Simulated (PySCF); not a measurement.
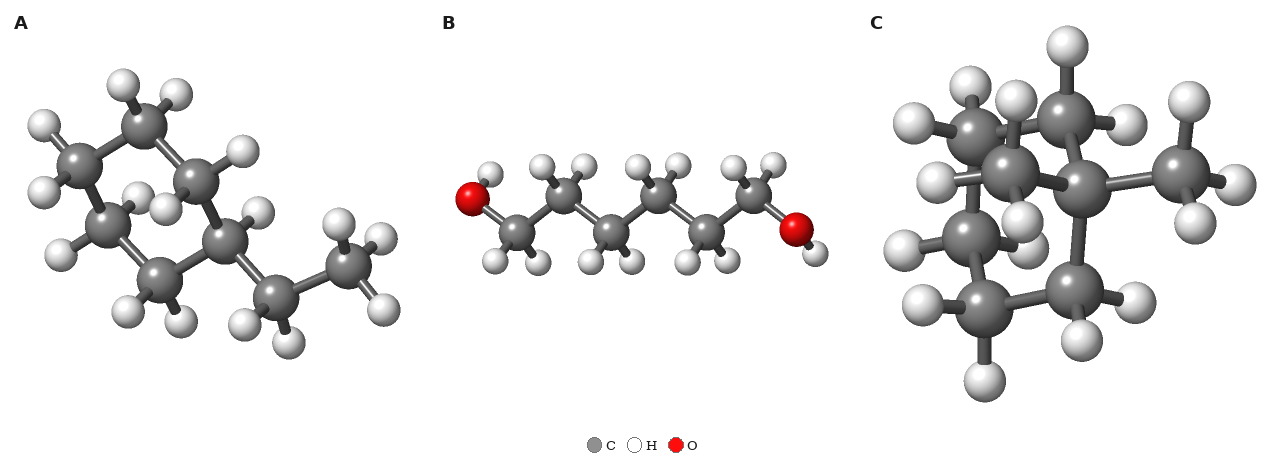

Figure made from data computed with PySCF.

### Which panel belongs to which SMILES?
(1) OCCCCCCO
(2) CCC1CCCCC1
(3) CC1(C)CCCCC1

A is (2), B is (1), C is (3).

Timing: 3 timed runs behind this (inputs of 22 to 24 atoms) took 58 to 80 s of wall time each, on one thread (processor not recorded).
